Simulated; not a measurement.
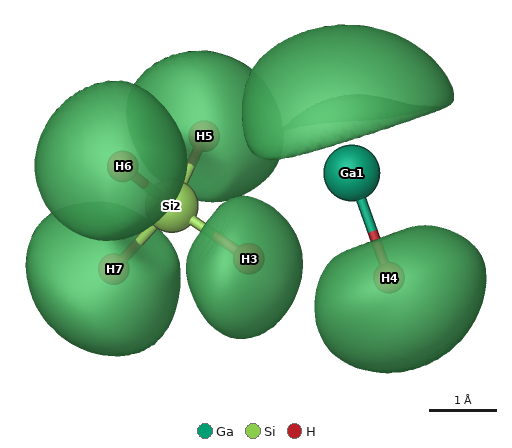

GaH···SiH4. Isosurface of the ELF at 0.75 (green), seen at a tilt. Core shells and regions of very low density are left out.

The product side of a reaction path; geometry: PBE0-D4/def2-TZVP.

Method: RKS PBE0-D4/def2-TZVPP.

Input

```
crystal:
  periodic: [false, false, false]
  atoms:
    - {symbol: Ga, position_ang: [-1.398275, -0.781355, 1.663823]}
    - {symbol: Si, position_ang: [0.775029, 0.464258, -0.425943]}
    - {symbol: H, position_ang: [-0.492741, -0.341176, -0.469246]}
    - {symbol: H, position_ang: [-2.408628, -1.492624, 0.531849]}
    - {symbol: H, position_ang: [1.809559, -0.278951, 0.331780]}
    - {symbol: H, position_ang: [0.505955, 1.779183, 0.202792]}
    - {symbol: H, position_ang: [1.209002, 0.650767, -1.835054]}
basis:
  gaussian: {orbitals: def2-TZVPP}
hamiltonian: {xc: pbe0, dispersion: d4}
output: {orbitals: {seedname: orbitals}}
```

Launched as:

```sh
dft run in.yaml --threads 2 --pin off --events-out ev --progress --plain --max-ram 4352MiB
```

Question: What do the ELF domains correspond to?

Answer: The ELF exceeds this value in five regions around hydrogen nuclei and one lobe on Ga, pointing away from the bonds (lone pairs).

Values along some short contacts:
Ga1···H3 (2.36 Å): the ELF climbs to about 1 towards the hydrogen. Si–H (1.48 Å): the ELF climbs to about 1 towards the hydrogen.

The PBE0-D4/def2-TZVPP run behind this (7 atoms in its input) took 2.2 s (wall time) on 2 threads of Arm Neoverse V2. The host was shared with other jobs. The program was a development build.
